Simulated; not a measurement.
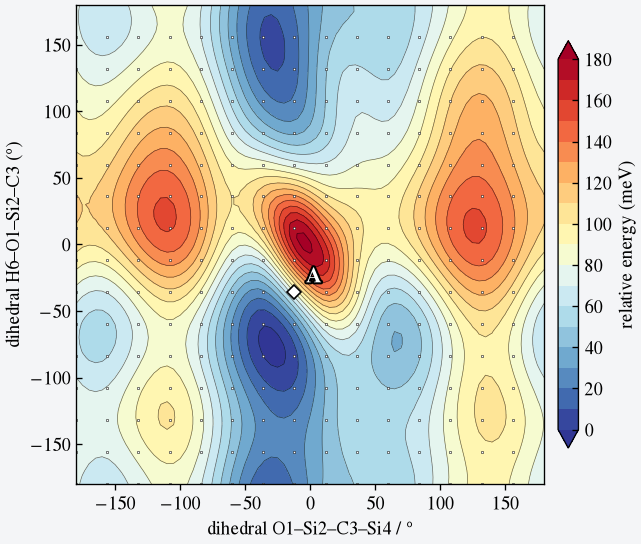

CH₇ClOSi₂, SMILES O[SiH2]C[SiH2]Cl. Coordinates scanned: (1) dihedral O1–Si2–C3–Si4; (2) dihedral H6–O1–Si2–C3. Nothing is relaxed (all other coordinates rigid). Grid: 15 × 15 points. Energies are in meV, from the lowest grid point. Theory: RKS PBE0-D4/def2-SVP.

The picture shows filled contours, dots at the grid points, one colour for all values above the top of the scale, the point A. Between grid points the surface is interpolated.

Which way does the force act at A, and how strong is it?

Answer. A, at dihedral O1–Si2–C3–Si4 = −12°, dihedral H6–O1–Si2–C3 = −36°, is not a stationary point. The computed force is 3.3 meV for each degree towards smaller values of dihedral O1–Si2–C3–Si4 and 2.9 meV for each degree towards smaller values of dihedral H6–O1–Si2–C3.

Cost: the run behind this (12 atoms in its input) needed 45 min (wall time) on one thread of Arm Neoverse N1. The host was shared with other jobs. The program was a development build.
